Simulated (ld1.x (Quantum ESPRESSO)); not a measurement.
# A PAW potential for niobium, from input to tests, part 2 of 2

Do these settings give a usable potential? It is generated, then checked for transferability, scattering, ghosts and hardness.

ld1.x (Quantum ESPRESSO) 7.5; PBE, scalar-relativistic. Earlier steps stand in the parts before.

### Step 3. Testing the new file in other configurations

Input file Nb.test.in:

```
 &input
   title='Nb', zed=41., rel=1, dft='PBE', iswitch=2,
   config='[Kr] 4d4 5s1 5p0'
 /
 &test
   file_pseudo='Nb.UPF', nconf=8,
   configts(1)='4s2 4p6 4d4 5s1 5p0',
   configts(2)='4s2 4p6 4d4 5s0 5p0',
   configts(3)='4s2 4p6 4d3 5s0 5p0',
   configts(4)='4s2 4p6 4d2 5s0 5p0',
   configts(5)='4s2 4p6 4d3 5s2 5p0',
   configts(6)='4s2 4p6 4d4 5s0 5p1',
   configts(7)='4s2 4p6 4d3 5s1 5p0',
   configts(8)='4s2 4p5 4d4 5s1 5p0'
 /
```

Started as:

```sh
$ ld1.x < Nb.test.in > Nb.test.out
```

Nb.test.out, the pseudopotential blocks:

```text
     ---------------------- Testing the pseudopotential ----------------------

     Nb
     scalar relativistic calculation

     atomic number is 41.00   valence charge is 13.00
     dft =SLA  PW   PBX  PBC   lsd =0 sic =0 latt =0  beta=0.20 tr2=1.0E-14
     mesh =1227 r(mesh) = 100.62774 xmin = -7.00 dx = 0.01250

     n l     nl             e AE (Ry)        e PS (Ry)    De AE-PS (Ry)
     1 0     4S   1( 2.00)       -4.29183       -4.29183       -0.00001
     2 1     4P   1( 6.00)       -2.53723       -2.53721       -0.00002
     3 2     4D   1( 4.00)       -0.22345       -0.22344       -0.00001
     2 0     5S   1( 1.00)       -0.29265       -0.29265       -0.00000
     3 1     5P   1( 0.00)       -0.08164       -0.08164        0.00000

     eps = 1.5E-16  iter =  8

     Etot =   -7639.229153 Ry,   -3819.614576 Ha, -103937.007546 eV
     Etotps =  -333.522156 Ry,    -166.761078 Ha,   -4537.800110 eV

     Ekin =     162.609263 Ry,      81.304631 Ha,    2212.411726 eV
     Encl =    -351.579926 Ry,    -175.789963 Ha,   -4783.488580 eV
     Ehrt =      92.785183 Ry,      46.392592 Ha,    1262.406727 eV
     Ecxc =    -237.336676 Ry,    -118.668338 Ha,   -3229.129983 eV
     (Ecc =     -14.445431 Ry,      -7.222716 Ha,    -196.540104 eV)

     ---------------------- End of pseudopotential test ----------------------

     ---------------------- Testing the pseudopotential ----------------------

     Nb
     scalar relativistic calculation

     atomic number is 41.00   valence charge is 13.00
     dft =SLA  PW   PBX  PBC   lsd =0 sic =0 latt =0  beta=0.20 tr2=1.0E-14
     mesh =1227 r(mesh) = 100.62774 xmin = -7.00 dx = 0.01250

     n l     nl             e AE (Ry)        e PS (Ry)    De AE-PS (Ry)
     1 0     4S   1( 2.00)       -4.76327       -4.76330        0.00003
     2 1     4P   1( 6.00)       -3.01133       -3.01132       -0.00001
     3 2     4D   1( 4.00)       -0.68415       -0.68415       -0.00000
     2 0     5S   1( 0.00)       -0.69244       -0.69245        0.00001
     3 1     5P   1( 0.00)       -0.42277       -0.42278        0.00001

     eps = 4.6E-15  iter = 11

     Etot =   -7638.741336 Ry,   -3819.370668 Ha, -103930.370459 eV
     Etotps =  -333.034234 Ry,    -166.517117 Ha,   -4531.161584 eV
     dEtot_ae =       0.487817 Ry
     dEtot_ps =       0.487923 Ry,   Delta E=      -0.000106 Ry

     Ekin =     162.109292 Ry,      81.054646 Ha,    2205.609282 eV
     Encl =    -344.941973 Ry,    -172.470987 Ha,   -4693.174636 eV
     Ehrt =      86.887731 Ry,      43.443865 Ha,    1182.167798 eV
     Ecxc =    -237.089283 Ry,    -118.544642 Ha,   -3225.764028 eV
     (Ecc =     -14.445431 Ry,      -7.222716 Ha,    -196.540104 eV)

     ---------------------- End of pseudopotential test ----------------------

     ---------------------- Testing the pseudopotential ----------------------

     Nb
     scalar relativistic calculation

     atomic number is 41.00   valence charge is 13.00
     dft =SLA  PW   PBX  PBC   lsd =0 sic =0 latt =0  beta=0.20 tr2=1.0E-14
     mesh =1227 r(mesh) = 100.62774 xmin = -7.00 dx = 0.01250

     n l     nl             e AE (Ry)        e PS (Ry)    De AE-PS (Ry)
     1 0     4S   1( 2.00)       -5.57804       -5.57760       -0.00045
     2 1     4P   1( 6.00)       -3.81260       -3.81216       -0.00044
     3 2     4D   1( 3.00)       -1.40379       -1.40365       -0.00015
     2 0     5S   1( 0.00)       -1.24362       -1.24377        0.00014
     3 1     5P   1( 0.00)       -0.89815       -0.89820        0.00005

     eps = 6.1E-15  iter = 12

     Etot =   -7637.709395 Ry,   -3818.854697 Ha, -103916.330190 eV
     Etotps =  -332.002379 Ry,    -166.001190 Ha,   -4517.122489 eV
     dEtot_ae =       1.519758 Ry
     dEtot_ps =       1.519777 Ry,   Delta E=      -0.000020 Ry

     Ekin =     161.147292 Ry,      80.573646 Ha,    2192.520599 eV
     Encl =    -334.459883 Ry,    -167.229941 Ha,   -4550.558530 eV
     Ehrt =      77.743281 Ry,      38.871641 Ha,    1057.751229 eV
     Ecxc =    -236.433069 Ry,    -118.216535 Ha,   -3216.835787 eV
     (Ecc =     -14.445431 Ry,      -7.222716 Ha,    -196.540104 eV)

     ---------------------- End of pseudopotential test ----------------------

     ---------------------- Testing the pseudopotential ----------------------

     Nb
     scalar relativistic calculation

     atomic number is 41.00   valence charge is 13.00
     dft =SLA  PW   PBX  PBC   lsd =0 sic =0 latt =0  beta=0.20 tr2=1.0E-14
     mesh =1227 r(mesh) = 100.62774 xmin = -7.00 dx = 0.01250

     n l     nl             e AE (Ry)        e PS (Ry)    De AE-PS (Ry)
     1 0     4S   1( 2.00)       -6.53694       -6.53509       -0.00185
     2 1     4P   1( 6.00)       -4.75007       -4.74833       -0.00175
     3 2     4D   1( 2.00)       -2.24874       -2.24788       -0.00087
     2 0     5S   1( 0.00)       -1.87832       -1.87958        0.00127
     3 1     5P   1( 0.00)       -1.46106       -1.46108        0.00002

     eps = 3.3E-15  iter = 12

     Etot =   -7635.892190 Ry,   -3817.946095 Ha, -103891.605858 eV
     Etotps =  -330.185574 Ry,    -165.092787 Ha,   -4492.403599 eV
     dEtot_ae =       3.336963 Ry
     dEtot_ps =       3.336582 Ry,   Delta E=       0.000381 Ry

     Ekin =     159.271329 Ry,      79.635665 Ha,    2166.996831 eV
     Encl =    -321.716440 Ry,    -160.858220 Ha,   -4377.175157 eV
     Ehrt =      67.853890 Ry,      33.926945 Ha,     923.199205 eV
     Ecxc =    -235.594354 Ry,    -117.797177 Ha,   -3205.424478 eV
     (Ecc =     -14.445431 Ry,      -7.222716 Ha,    -196.540104 eV)

     ---------------------- End of pseudopotential test ----------------------

     ---------------------- Testing the pseudopotential ----------------------

     Nb
     scalar relativistic calculation

     atomic number is 41.00   valence charge is 13.00
     dft =SLA  PW   PBX  PBC   lsd =0 sic =0 latt =0  beta=0.20 tr2=1.0E-14
     mesh =1227 r(mesh) = 100.62774 xmin = -7.00 dx = 0.01250

     n l     nl             e AE (Ry)        e PS (Ry)    De AE-PS (Ry)
     1 0     4S   1( 2.00)       -4.47089       -4.47018       -0.00071
     2 1     4P   1( 6.00)       -2.70592       -2.70524       -0.00069
     3 2     4D   1( 3.00)       -0.34067       -0.34043       -0.00024
     2 0     5S   1( 2.00)       -0.34423       -0.34421       -0.00001
     3 1     5P   1( 0.00)       -0.10730       -0.10737        0.00007

     eps = 1.5E-15  iter = 15

     Etot =   -7639.267089 Ry,   -3819.633544 Ha, -103937.523696 eV
     Etotps =  -333.560324 Ry,    -166.780162 Ha,   -4538.319400 eV
     dEtot_ae =      -0.037936 Ry
     dEtot_ps =      -0.038167 Ry,   Delta E=       0.000231 Ry

     Ekin =     162.788898 Ry,      81.394449 Ha,    2214.855790 eV
     Encl =    -350.093511 Ry,    -175.046756 Ha,   -4763.264877 eV
     Ehrt =      90.855457 Ry,      45.427729 Ha,    1236.151468 eV
     Ecxc =    -237.111167 Ry,    -118.555584 Ha,   -3226.061780 eV
     (Ecc =     -14.445431 Ry,      -7.222716 Ha,    -196.540104 eV)

     ---------------------- End of pseudopotential test ----------------------

     ---------------------- Testing the pseudopotential ----------------------

     Nb
     scalar relativistic calculation

     atomic number is 41.00   valence charge is 13.00
     dft =SLA  PW   PBX  PBC   lsd =0 sic =0 latt =0  beta=0.20 tr2=1.0E-14
     mesh =1227 r(mesh) = 100.62774 xmin = -7.00 dx = 0.01250

     n l     nl             e AE (Ry)        e PS (Ry)    De AE-PS (Ry)
     1 0     4S   1( 2.00)       -4.38337       -4.38318       -0.00019
     2 1     4P   1( 6.00)       -2.62964       -2.62936       -0.00029
     3 2     4D   1( 4.00)       -0.30687       -0.30679       -0.00008
     2 0     5S   1( 0.00)       -0.35182       -0.35179       -0.00003
     3 1     5P   1( 1.00)       -0.12887       -0.12890        0.00003

     eps = 9.1E-15  iter = 10

     Etot =   -7639.012213 Ry,   -3819.506106 Ha, -103934.055931 eV
     Etotps =  -333.305209 Ry,    -166.652605 Ha,   -4534.848396 eV
     dEtot_ae =       0.216940 Ry
     dEtot_ps =       0.216947 Ry,   Delta E=      -0.000007 Ry

     Ekin =     162.431910 Ry,      81.215955 Ha,    2209.998718 eV
     Encl =    -350.110249 Ry,    -175.055124 Ha,   -4763.492602 eV
     Ehrt =      91.640184 Ry,      45.820092 Ha,    1246.828220 eV
     Ecxc =    -237.267055 Ry,    -118.633527 Ha,   -3228.182733 eV
     (Ecc =     -14.445431 Ry,      -7.222716 Ha,    -196.540104 eV)

     ---------------------- End of pseudopotential test ----------------------

     ---------------------- Testing the pseudopotential ----------------------

     Nb
     scalar relativistic calculation

     atomic number is 41.00   valence charge is 13.00
     dft =SLA  PW   PBX  PBC   lsd =0 sic =0 latt =0  beta=0.20 tr2=1.0E-14
     mesh =1227 r(mesh) = 100.62774 xmin = -7.00 dx = 0.01250

     n l     nl             e AE (Ry)        e PS (Ry)    De AE-PS (Ry)
     1 0     4S   1( 2.00)       -4.98381       -4.98309       -0.00072
     2 1     4P   1( 6.00)       -3.21962       -3.21890       -0.00071
     3 2     4D   1( 3.00)       -0.83799       -0.83770       -0.00028
     2 0     5S   1( 1.00)       -0.77168       -0.77166       -0.00001
     3 1     5P   1( 0.00)       -0.47853       -0.47861        0.00007

     eps = 7.4E-15  iter = 13

     Etot =   -7638.713366 Ry,   -3819.356683 Ha, -103929.989915 eV
     Etotps =  -333.006527 Ry,    -166.503264 Ha,   -4530.784616 eV
     dEtot_ae =       0.515786 Ry
     dEtot_ps =       0.515629 Ry,   Delta E=       0.000157 Ry

     Ekin =     162.219640 Ry,      81.109820 Ha,    2207.110641 eV
     Encl =    -342.961492 Ry,    -171.480746 Ha,   -4666.228809 eV
     Ehrt =      84.520008 Ry,      42.260004 Ha,    1149.953297 eV
     Ecxc =    -236.784684 Ry,    -118.392342 Ha,   -3221.619746 eV
     (Ecc =     -14.445431 Ry,      -7.222716 Ha,    -196.540104 eV)

     ---------------------- End of pseudopotential test ----------------------

     ---------------------- Testing the pseudopotential ----------------------

     Nb
     scalar relativistic calculation

     atomic number is 41.00   valence charge is 13.00
     dft =SLA  PW   PBX  PBC   lsd =0 sic =0 latt =0  beta=0.20 tr2=1.0E-14
     mesh =1227 r(mesh) = 100.62774 xmin = -7.00 dx = 0.01250

     n l     nl             e AE (Ry)        e PS (Ry)    De AE-PS (Ry)
     1 0     4S   1( 2.00)       -5.12540       -5.12300       -0.00241
     2 1     4P   1( 5.00)       -3.34492       -3.34264       -0.00228
     3 2     4D   1( 4.00)       -0.91365       -0.91263       -0.00102
     2 0     5S   1( 1.00)       -0.79171       -0.79188        0.00017
     3 1     5P   1( 0.00)       -0.48826       -0.48869        0.00044

     eps = 6.2E-15  iter = 13

     Etot =   -7636.307646 Ry,   -3818.153823 Ha, -103897.258425 eV
     Etotps =  -330.600409 Ry,    -165.300205 Ha,   -4498.047716 eV
     dEtot_ae =       2.921506 Ry
     dEtot_ps =       2.921747 Ry,   Delta E=      -0.000241 Ry

     Ekin =     159.100756 Ry,      79.550378 Ha,    2164.676060 eV
     Encl =    -336.446465 Ry,    -168.223233 Ha,   -4577.587362 eV
     Ehrt =      83.219330 Ry,      41.609665 Ha,    1132.256667 eV
     Ecxc =    -236.474030 Ry,    -118.237015 Ha,   -3217.393081 eV
     (Ecc =     -14.445431 Ry,      -7.222716 Ha,    -196.540104 eV)

     ---------------------- End of pseudopotential test ----------------------
```

Excitation and ionisation energies from 4s2 4p6 4d4 5s1 5p0, with the error of the potential.

```tsv
valence configuration	charge	ΔE all-electron (eV)	error AE − PS (meV)
4s2 4p6 4d4 5s0 5p0	+1	6.637	-1.4
4s2 4p6 4d3 5s0 5p0	+2	20.677	-0.3
4s2 4p6 4d2 5s0 5p0	+3	45.402	+5.2
4s2 4p6 4d3 5s2 5p0	0	-0.516	+3.1
4s2 4p6 4d4 5s0 5p1	0	2.952	-0.1
4s2 4p6 4d3 5s1 5p0	+1	7.018	+2.1
4s2 4p5 4d4 5s1 5p0	+1	39.749	-3.3
```

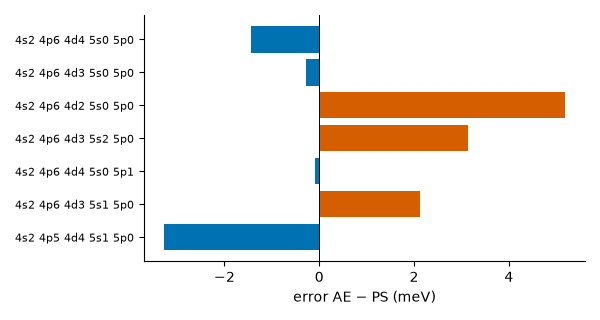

Error of the potential in each test configuration.

### Step 4. Scattering by logarithmic derivatives

Taken from the files of the generation run. The phase is arctan(r·u′/u) with u = r·R, unwrapped, with energies in Ry. A pole is an energy at which the radial function vanishes at the test radius. The pseudo phase is shifted by a multiple of π to meet the all-electron one at the reference energy. Levels narrower than the energy grid can be missing from the poles. Left out: p, where the overlap operator is not positive , so their phases aren't trusted. The last column is the largest difference on the grid between −1 and +1 Ry.

```tsv
channel	radius (bohr)	reference (Ry)	poles AE	poles PS	window around the reference with phases within 0.05 rad (Ry)	largest difference near zero (rad)
s	2.29	-0.29	-4.12	-4.12, 4.40	below 4.6	0.010
d	2.29	-0.22	0.88	0.88	below 3.8	0.000
```

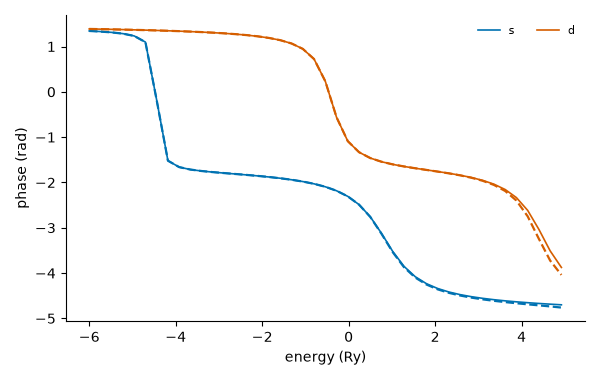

All-electron (solid) and pseudo (dashed) phases against energy.

### Step 5. Plane-wave convergence, by spherical Bessel functions

A separate test, outside the generator: the pseudo-atom's Hamiltonian at the reference potential is diagonalised in spherical Bessel functions j_l(qr) that vanish at 20 bohr, with q² up to the cutoff.

No cutoffs are read. The overlap operator is not positive in p (lowest eigenvalue -0.031), so the test is not defined there. The ghost test is not conclusive.

### Step 6. Summary of results

The summary covers parts 1 to 2.

| quantity | value |
| --- | --- |
| cutoffs | not determined |
| bound ghosts | not determined |
| largest test error (AE − PS) | +5.2 meV, for 4s2 4p6 4d2 5s0 5p0 |
| largest phase difference near zero energy, channels read | 0.010 rad |
| lowest eigenvalue of the overlap (Bessel basis) | -0.031 (p) |

In words: The overlap operator is not positive definite in p, so a plane-wave run would break down once the basis is large enough. By total energies transferability is good: the largest error is 5.2 meV on 45.4 eV, for 4s2 4p6 4d2 5s0 5p0. No cutoffs are read. Ghosts could not be judged. Near zero energy the phases of the channels with partial waves that could be evaluated agree within 0.010 rad. These are tests on the free atom; a crystal test is still owed.

Run time: the calculation behind this took 5.5 s (wall time) on one thread of AMD EPYC 7R43. The machine was shared with other jobs.
